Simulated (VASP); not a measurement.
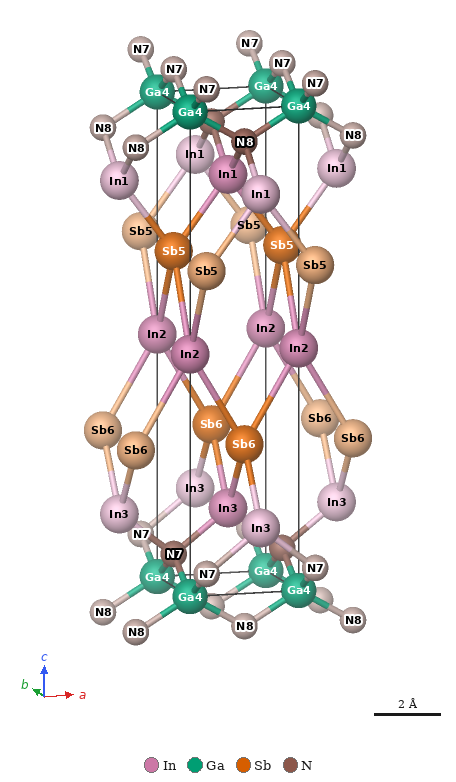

*The starting structure (ball-and-stick view of the cell of the calculation, seen slightly off an axis; neighbours outside the cell are drawn fainter; atoms are numbered from 1 in the order of the input). An atom can appear more than once, as a periodic image.*

**In₃GaSb₂N₂: geometry relaxation (part 1 of 4)**

System: In₃GaSb₂N₂ (8 atoms in the cell).
Method: Kohn-Sham DFT of a periodic cell, PBE, VASP PAW PBE potentials, recommended, no spin polarisation (VASP 6.6.1).

The structure was built on a prototype by a generator; it need not be a known phase.

## INCAR
```
SYSTEM = In3GaSb2N2
ALGO     = Normal         ! electronic algorithm
EDIFF    = 1E-6           ! SCF threshold, eV
EDIFFG   = -0.01          ! ionic threshold
ENCUT    = 520            ! plane-wave cutoff, eV
GGA      = PE             ! functional
IBRION   = 2              ! ionic algorithm
ISIF     = 3              ! what is computed and relaxed
ISMEAR   = 0              ! smearing method
KPAR     = 4            
LASPH    = .TRUE.         ! aspherical terms in the spheres
LCHARG   = .FALSE.        ! write CHGCAR
LREAL    = .FALSE.        ! projectors in reciprocal space
LWAVE    = .FALSE.        ! write WAVECAR
NELM     = 120            ! most SCF steps
NSW      = 90             ! ionic steps
PREC     = Accurate       ! precision mode
SIGMA    = 0.1            ! smearing width, eV
```

## KPOINTS
```
k-points
0
G
  8 8 2
  0 0 0
```

## POSCAR
```
In3GaSb2N2
1.0
    3.4540000000      0.0000000000      0.0000000000
    0.0000000000      3.4540000000      0.0000000000
    0.0000000000      0.0000000000     15.0110000000
In Ga Sb N
3 1 2 2
Direct
    0.5000000000      0.5000000000      0.8441809300
    0.0000000000      0.0000000000      0.5000000000
    0.5000000000      0.5000000000      0.1558190700
    0.0000000000      0.0000000000      0.0000000000
    0.0000000000      0.5000000000      0.6920924700
    0.5000000000      0.0000000000      0.3079075300
    0.0000000000      0.5000000000      0.0672173700
    0.5000000000      0.0000000000      0.9327826300
```

Run on 4 threads of Intel Xeon (Sapphire Rapids), 176 GiB of memory available, shared host.

Command:
```bash
cat potpaw_PBE.64/In_d/POTCAR potpaw_PBE.64/Ga_d/POTCAR potpaw_PBE.64/Sb/POTCAR potpaw_PBE.64/N/POTCAR > POTCAR
mpirun -np 4 vasp_std > vasp.out
```

## OSZICAR
```
N       E                     dE             d eps       ncg     rms          rms(c)
DAV:   1     0.737661903348E+03    0.73766E+03   -0.33025E+04  2663   0.211E+03
DAV:   2     0.878339535878E+02   -0.64983E+03   -0.63721E+03  2684   0.538E+02
DAV:   3    -0.304609545676E+02   -0.11829E+03   -0.11578E+03  3251   0.218E+02
DAV:   4    -0.400862232989E+02   -0.96253E+01   -0.95124E+01  3408   0.591E+01
DAV:   5    -0.404374372451E+02   -0.35121E+00   -0.34967E+00  3517   0.116E+01    0.146E+01
DAV:   6    -0.353203186630E+02    0.51171E+01   -0.38060E+01  4462   0.427E+01    0.975E+00
DAV:   7    -0.350073686034E+02    0.31295E+00   -0.78177E+00  3264   0.146E+01    0.477E+00
DAV:   8    -0.350404487221E+02   -0.33080E-01   -0.18160E+00  3730   0.102E+01    0.188E+00
DAV:   9    -0.350233049294E+02    0.17144E-01   -0.14458E-01  3775   0.391E+00    0.118E+00
DAV:  10    -0.350224228792E+02    0.88205E-03   -0.39178E-02  3589   0.111E+00    0.587E-01
DAV:  11    -0.350217307153E+02    0.69216E-03   -0.77089E-03  3905   0.895E-01    0.162E-01
DAV:  12    -0.350218058590E+02   -0.75144E-04   -0.16432E-03  3407   0.435E-01    0.642E-02
DAV:  13    -0.350218202501E+02   -0.14391E-04   -0.38530E-04  3591   0.165E-01    0.267E-02
DAV:  14    -0.350218244270E+02   -0.41770E-05   -0.38097E-05  3115   0.942E-02    0.157E-02
DAV:  15    -0.350218243291E+02    0.97908E-07   -0.10187E-05  3774   0.422E-02    0.712E-03
DAV:  16    -0.350218242386E+02    0.90492E-07   -0.39585E-06  2715   0.162E-02
   1 F= -.35021824E+02 E0= -.35017195E+02  d E =-.350218E+02
       N       E                     dE             d eps       ncg     rms          rms(c)
DAV:   1    -0.355111385983E+02   -0.48931E+00   -0.20134E+01  3509   0.393E+01    0.434E+00
DAV:   2    -0.352441363728E+02    0.26700E+00   -0.18056E+00  3384   0.179E+01    0.215E+00
DAV:   3    -0.351516185579E+02    0.92518E-01   -0.39080E-01  3798   0.964E+00    0.989E-01
DAV:   4    -0.351330948086E+02    0.18524E-01   -0.11366E-01  3384   0.277E+00    0.558E-01
DAV:   5    -0.351310085619E+02    0.20862E-02   -0.18058E-02  3536   0.120E+00    0.279E-01
DAV:   6    -0.351309361976E+02    0.72364E-04   -0.30177E-03  3397   0.421E-01    0.101E-01
DAV:   7    -0.351309449042E+02   -0.87066E-05   -0.38941E-04  3821   0.192E-01    0.628E-02
DAV:   8    -0.351309481086E+02   -0.32045E-05   -0.78239E-05  3218   0.721E-02    0.304E-02
DAV:   9    -0.351309486117E+02   -0.50304E-06   -0.11035E-05  3914   0.263E-02    0.112E-02
DAV:  10    -0.351309482875E+02    0.32413E-06   -0.13864E-06  1735   0.147E-02
   2 F= -.35130948E+02 E0= -.35126391E+02  d E =-.109124E+00
       N       E                     dE             d eps       ncg     rms          rms(c)
DAV:   1    -0.352007234394E+02   -0.69775E-01   -0.31731E+00  3490   0.149E+01    0.174E+00
DAV:   2    -0.351585170642E+02    0.42206E-01   -0.27303E-01  3378   0.705E+00    0.864E-01
DAV:   3    -0.351443884369E+02    0.14129E-01   -0.71050E-02  3735   0.405E+00    0.427E-01
DAV:   4    -0.351403139167E+02    0.40745E-02   -0.23198E-02  3447   0.123E+00    0.238E-01
DAV:   5    -0.351400159128E+02    0.29800E-03   -0.39452E-03  3451   0.495E-01    0.123E-01
DAV:   6    -0.351399866099E+02    0.29303E-04   -0.53246E-04  3798   0.199E-01    0.474E-02
DAV:   7    -0.351399874514E+02   -0.84146E-06   -0.10990E-04  3441   0.792E-02    0.252E-02
DAV:   8    -0.351399876377E+02   -0.18632E-06   -0.13633E-05  3063   0.545E-02    0.113E-02
DAV:   9    -0.351399880345E+02   -0.39684E-06   -0.28810E-06  2311   0.228E-02
   3 F= -.35139988E+02 E0= -.35135328E+02  d E =-.118164E+00
       N       E                     dE             d eps       ncg     rms          rms(c)
DAV:   1    -0.355840322744E+02   -0.44404E+00   -0.12680E+01  3594   0.385E+01    0.435E+00
DAV:   2    -0.352551136222E+02    0.32892E+00   -0.12810E+00  3661   0.162E+01    0.181E+00
DAV:   3    -0.351772177591E+02    0.77896E-01   -0.25908E-01  3658   0.917E+00    0.784E-01
DAV:   4    -0.351716641692E+02    0.55536E-02   -0.63709E-02  3899   0.341E+00    0.479E-01
DAV:   5    -0.351691989379E+02    0.24652E-02   -0.16556E-02  4264   0.126E+00    0.196E-01
DAV:   6    -0.351692800717E+02   -0.81134E-04   -0.39624E-03  3138   0.985E-01    0.116E-01
DAV:   7    -0.351692975837E+02   -0.17512E-04   -0.54279E-04  3173   0.179E-01    0.429E-02
DAV:   8    -0.351692942781E+02    0.33056E-05   -0.10195E-04  4063   0.135E-01    0.205E-02
DAV:   9    -0.351692946464E+02   -0.36829E-06   -0.26789E-05  3165   0.347E-02    0.123E-02
DAV:  10    -0.351692932581E+02    0.13882E-05   -0.88789E-06  2790   0.169E-02    0.500E-03
DAV:  11    -0.351692932791E+02   -0.20987E-07   -0.70558E-07  1494   0.203E-02
   4 F= -.35169293E+02 E0= -.35164387E+02  d E =-.293052E-01
       N       E                     dE             d eps       ncg     rms          rms(c)
DAV:   1    -0.351695398540E+02   -0.24660E-03   -0.71227E-03  3621   0.945E-01    0.100E-01
DAV:   2    -0.351693628518E+02    0.17700E-03   -0.68023E-04  3656   0.389E-01    0.426E-02
DAV:   3    -0.351693175288E+02    0.45323E-04   -0.15420E-04  3506   0.252E-01    0.174E-02
DAV:   4    -0.351693135625E+02    0.39663E-05   -0.42194E-05  3819   0.872E-02    0.112E-02
DAV:   5    -0.351693102412E+02    0.33213E-05   -0.96373E-06  3423   0.263E-02    0.467E-03
DAV:   6    -0.351693097017E+02    0.53952E-06   -0.17751E-06  1734   0.229E-02
   5 F= -.35169310E+02 E0= -.35164442E+02  d E =-.293217E-01
       N       E                     dE             d eps       ncg     rms          rms(c)
DAV:   1    -0.351682114477E+02    0.10988E-02   -0.17791E+00  2913   0.580E+00    0.399E-01
DAV:   2    -0.351734925779E+02   -0.52811E-02   -0.60672E-02  3869   0.168E+00    0.163E-01
DAV:   3    -0.351732221523E+02    0.27043E-03   -0.17001E-03  4286   0.516E-01    0.119E-01
DAV:   4    -0.351731596443E+02    0.62508E-04   -0.59829E-04  4172   0.221E-01    0.770E-02
DAV:   5    -0.351731354217E+02    0.24223E-04   -0.19808E-04  4311   0.135E-01    0.329E-02
DAV:   6    -0.351731372273E+02   -0.18056E-05   -0.35573E-05  4172   0.699E-02    0.117E-02
DAV:   7    -0.351731387714E+02   -0.15441E-05   -0.14355E-05  2921   0.348E-02    0.486E-03
DAV:   8    -0.351731387649E+02    0.65174E-08   -0.12718E-06  1559   0.294E-02
   6 F= -.35173139E+02 E0= -.35168513E+02  d E =-.382906E-02
       N       E                     dE             d eps       ncg     rms          rms(c)
DAV:   1    -0.351731379053E+02    0.86614E-06   -0.63733E-04  2895   0.111E-01    0.812E-03
DAV:   2    -0.351731402079E+02   -0.23026E-05   -0.26341E-05  3797   0.375E-02    0.398E-03
DAV:   3    -0.351731399571E+02    0.25073E-06   -0.55206E-07  1470   0.153E-02
   7 F= -.35173140E+02 E0= -.35168519E+02  d E =-.383026E-02
       N       E                     dE             d eps       ncg     rms          rms(c)
DAV:   1    -0.351734216766E+02   -0.28147E-03   -0.26979E-01  2700   0.288E+00    0.231E-01
DAV:   2    -0.351740349712E+02   -0.61329E-03   -0.11224E-02  3489   0.123E+00    0.648E-02
DAV:   3    -0.351740252103E+02    0.97609E-05   -0.11914E-03  3884   0.417E-01    0.512E-02
DAV:   4    -0.351740168069E+02    0.84034E-05   -0.14350E-04  3396   0.111E-01    0.362E-02
DAV:   5    -0.351740096405E+02    0.71664E-05   -0.57497E-05  3694   0.111E-01    0.152E-02
DAV:   6    -0.351740112603E+02   -0.16198E-05   -0.12983E-05  2829   0.216E-02    0.752E-03
DAV:   7    -0.351740117445E+02   -0.48423E-06   -0.20735E-06  1863   0.120E-02
   8 F= -.35174012E+02 E0= -.35169446E+02  d E =-.871787E-03
       N       E                     dE             d eps       ncg     rms          rms(c)
DAV:   1    -0.351739379902E+02    0.73270E-04   -0.11969E-01  2716   0.192E+00    0.153E-01
DAV:   2    -0.351742010605E+02   -0.26307E-03   -0.48865E-03  3468   0.808E-01    0.432E-02
DAV:   3    -0.351741965218E+02    0.45387E-05   -0.52322E-04  3781   0.274E-01    0.334E-02
DAV:   4    -0.351741933185E+02    0.32033E-05   -0.61834E-05  3471   0.747E-02    0.234E-02
DAV:   5    -0.351741910036E+02    0.23150E-05   -0.24517E-05  3681   0.704E-02    0.992E-03
DAV:   6    -0.351741919719E+02   -0.96830E-06   -0.55824E-06  2676   0.138E-02
   9 F= -.35174192E+02 E0= -.35169663E+02  d E =-.105201E-02
       N       E                     dE             d eps       ncg     rms          rms(c)
DAV:   1    -0.351760514966E+02   -0.18605E-02   -0.63407E-02  3381   0.304E+00    0.285E-01
DAV:   2    -0.351745599313E+02    0.14916E-02   -0.60102E-03  3624   0.114E+00    0.113E-01
DAV:   3    -0.351743064804E+02    0.25345E-03   -0.18919E-03  3330   0.687E-01    0.468E-02
DAV:   4    -0.351742502181E+02    0.56262E-04   -0.53532E-04  3856   0.232E-01    0.413E-02
DAV:   5    -0.351742529981E+02   -0.27800E-05   -0.89462E-05  3328   0.686E-02    0.409E-02
DAV:   6    -0.351742506543E+02    0.23438E-05   -0.25412E-06  2239   0.455E-02    0.347E-02
DAV:   7    -0.351742377471E+02    0.12907E-04   -0.24609E-05  3714   0.132E-01    0.228E-02
DAV:   8    -0.351742353503E+02    0.23968E-05   -0.42484E-06  2734   0.470E-02    0.147E-02
DAV:   9    -0.351742347043E+02    0.64600E-06   -0.23424E-06  1884   0.476E-02
  10 F= -.35174235E+02 E0= -.35169656E+02  d E =-.427325E-04
```

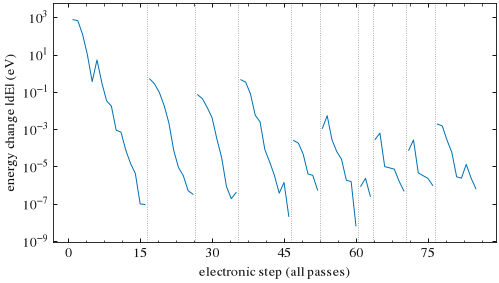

*Convergence of the self-consistent field: energy change |dE| against the electronic step. Each stretch between dotted lines is the SCF of one geometry step of a relaxation.*

The 10 ionic steps take 3 to 16 electronic steps each. The density is held fixed in the first few steps, and dE rises again when its update begins.

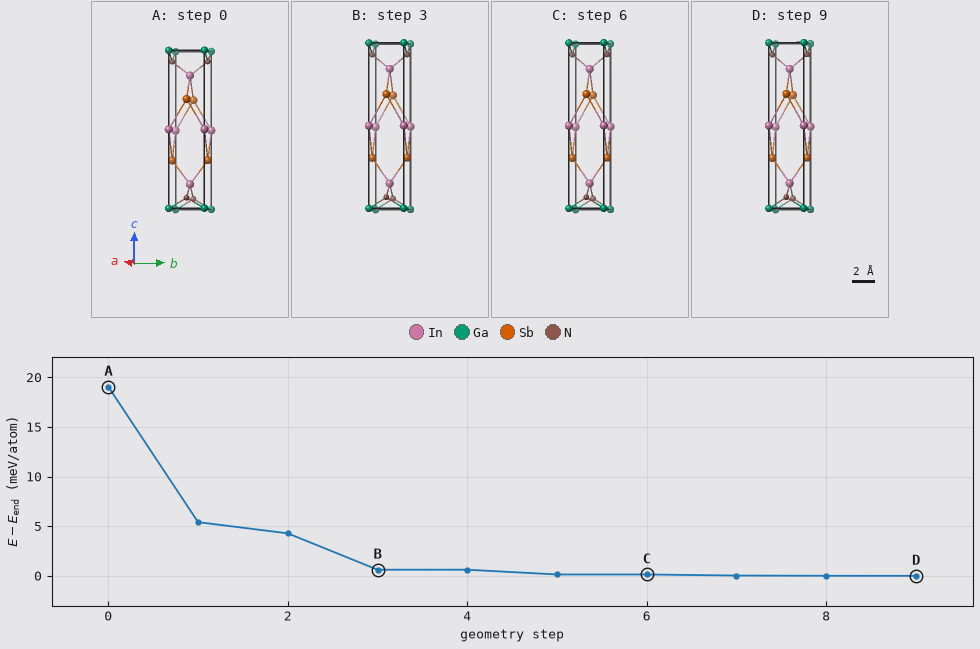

*Frames of the relaxation (ball-and-stick view of the cell of the calculation, seen at an oblique angle) above the curves, on which the letters mark them (steps are counted from 0).*

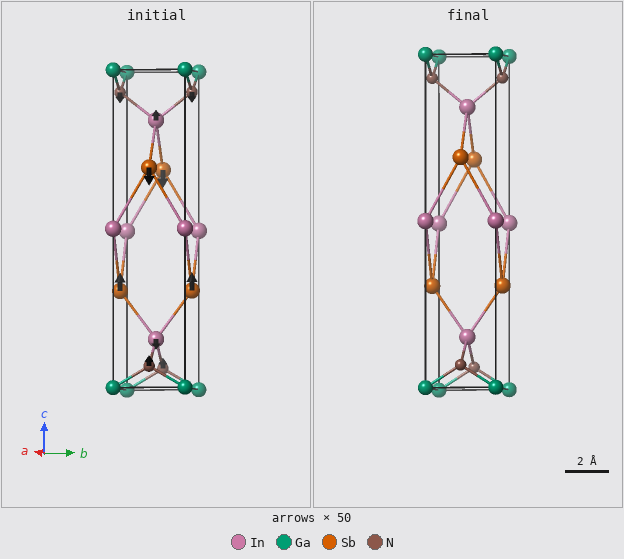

*Before (left) and after (right) the relaxation, at one scale (ball-and-stick view of the cell of the calculation, seen at an oblique angle). The black arrows give the displacements (without the part carried along by the change of the cell), magnified 50 times.*

The energy falls by 19.1 meV per atom in 9 geometry steps. Largest force component: 0.39 eV/Å at the start, 0.0036 eV/Å at the end. The largest moves relative to the cell, 0.017 Å, are those of Sb5 and Sb6. By element the largest moves are Sb 0.017 Å, N 0.010 Å, In 0.010 Å. Ga stays in place. Cell: a = b 3.454 → 3.377 Å (−2.2 %), c 15.011 → 15.745 Å (+4.9 %). Volume +0.2 %. Among the contacts that change: In1–Sb5 2.863 → 2.952 Å, In2–Sb5 3.361 → 3.449 Å. Among the angles that change: In3–Sb6–In3 74.2° → 69.8°, Sb6–In3–Sb6 74.2° → 69.8°, N7–Ga4–N7 119.4° → 115.3°. The space group stays P-4m2 (No. 115). (Atoms are counted from 1 in the order of the input.)

## Parts of OUTCAR
```
SYSTEM = In3GaSb2N2
   EDIFF = 1E-6
   EDIFFG = -0.01
   ENCUT = 520
   GGA = PE
   IBRION = 2
   ISIF = 3
   ISMEAR = 0
   LASPH = .TRUE.
   LREAL = .FALSE.
   NELM = 120
   NSW = 90
   PREC = Accurate

 ion  position               nearest neighbor table
   1  0.500  0.500  0.844-   8 2.18   8 2.18   5 2.86   5 2.86   4 3.38   4 3.38   4 3.38   4 3.38

   2  0.000  0.000  0.500-   5 3.36   6 3.36   5 3.36   6 3.36
   3  0.500  0.500  0.156-   7 2.18   7 2.18   6 2.86   6 2.86   4 3.38   4 3.38   4 3.38   4 3.38

   4  0.000  0.000  0.000-   7 2.00   8 2.00   7 2.00   8 2.00   1 3.38   3 3.38   1 3.38   1 3.38
                             3 3.38   3 3.38   1 3.38   3 3.38
   5  0.000  0.500  0.692-   1 2.86   1 2.86   2 3.36   2 3.36
   6  0.500  0.000  0.308-   3 2.86   3 2.86   2 3.36   2 3.36
   7  0.000  0.500  0.067-   4 2.00   4 2.00   3 2.18   3 2.18
   8  0.500  0.000  0.933-   4 2.00   4 2.00   1 2.18   1 2.18

  LATTYP: Found a simple tetragonal cell.
 ALAT       =     3.4540000000
 C/A-ratio  =     4.3459756804

  Lattice vectors:

 A1 = (   3.4540000000,   0.0000000000,   0.0000000000)
 A2 = (   0.0000000000,   3.4540000000,   0.0000000000)
 A3 = (   0.0000000000,   0.0000000000,  15.0110000000)

Analysis of symmetry for initial positions (statically):
=====================================================================
 Subroutine PRICEL returns:
 Original cell was already a primitive cell.

 Routine SETGRP: Setting up the symmetry group for a
 simple tetragonal supercell.

 Subroutine GETGRP returns: Found  8 space group operations
 (whereof  8 operations were pure point group operations)
 out of a pool of 16 trial point group operations.

The static configuration has the point symmetry D_2d.

Analysis of symmetry for dynamics (positions and initial velocities):
=====================================================================
 Subroutine PRICEL returns:
 Original cell was already a primitive cell.

 Routine SETGRP: Setting up the symmetry group for a
 simple tetragonal supercell.

 Subroutine GETGRP returns: Found  8 space group operations
 (whereof  8 operations were pure point group operations)
 out of a pool of 16 trial point group operations.

The dynamic configuration has the point symmetry D_2d.

 Subroutine INISYM returns: Found  8 space group operations
 (whereof  8 operations are pure point group operations),
 and found     1 'primitive' translations

----------------------------------------------------------------------------------------

                                     Primitive cell

  volume of cell :     179.0830

  direct lattice vectors                    reciprocal lattice vectors
     3.454000000  0.000000000  0.000000000     0.289519398  0.000000000  0.000000000
     0.000000000  3.454000000  0.000000000     0.000000000  0.289519398  0.000000000
     0.000000000  0.000000000 15.011000000     0.000000000  0.000000000  0.066617814

  length of vectors
     3.454000000  3.454000000 15.011000000     0.289519398  0.289519398  0.066617814

  position of ions in fractional coordinates (direct lattice)
     0.500000000  0.500000000  0.844180930
     0.000000000  0.000000000  0.500000000
     0.500000000  0.500000000  0.155819070
     0.000000000  0.000000000  0.000000000
     0.000000000  0.500000000  0.692092470
     0.500000000  0.000000000  0.307907530
     0.000000000  0.500000000  0.067217370
     0.500000000  0.000000000  0.932782630

  ion indices of the primitive-cell ions
   primitive index   ion index
                 1           1
                 2           2
                 3           3
                 4           4
                 5           5
                 6           6
                 7           7
                 8           8

----------------------------------------------------------------------------------------

 KPOINTS: k-points

Automatic generation of k-mesh.
 Grid dimensions read from file:
 generate k-points for:    8    8    2

 Generating k-lattice:

  Cartesian coordinates                     Fractional coordinates (reciprocal lattice)
     0.036189925  0.000000000  0.000000000     0.125000000  0.000000000  0.000000000
     0.000000000  0.036189925  0.000000000     0.000000000  0.125000000  0.000000000
     0.000000000  0.000000000  0.033308907     0.000000000  0.000000000  0.500000000

  Length of vectors
     0.036189925  0.036189925  0.033308907

  Shift w.r.t. Gamma in fractional coordinates (k-lattice)
     0.000000000  0.000000000  0.000000000

 Subroutine IBZKPT returns following result:
 ===========================================

 Found     30 irreducible k-points:
```

Time and hardware: the PBE cell relaxation behind this (8 atoms in its input) needed 8.1 min (wall time) on 4 MPI ranks of Intel Xeon Platinum 8488C (Sapphire Rapids). The machine was shared with other jobs, which can slow a run.
